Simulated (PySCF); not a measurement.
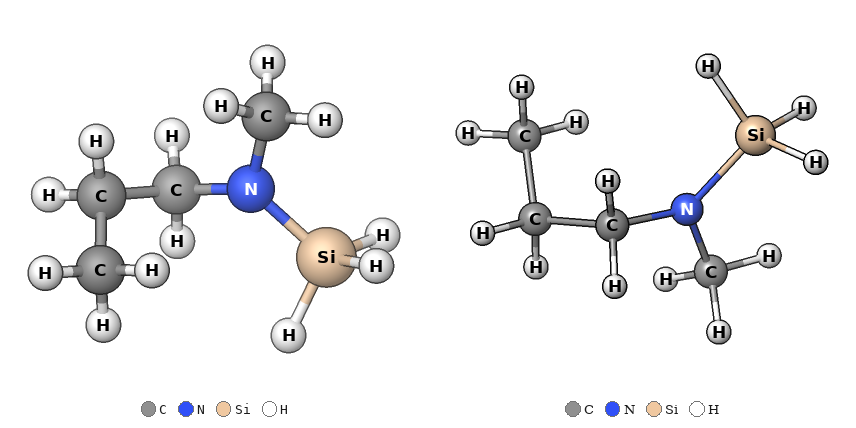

The same structure drawn twice, from different directions.

Computed geometry: PBE0-D3(BJ)/def2-SVP optimisation. No frequency run is at hand to confirm it as a minimum.

### Give the formula.

C4H13NSi, 19 atoms: 4 carbon, 13 hydrogen, 1 nitrogen and 1 silicon.

### Does it have rings?

It has no ring.

The PBE0-D3(BJ)/def2-SVP geometry optimisation behind this (19 atoms in its input) took 38 s on one thread (processor not recorded).
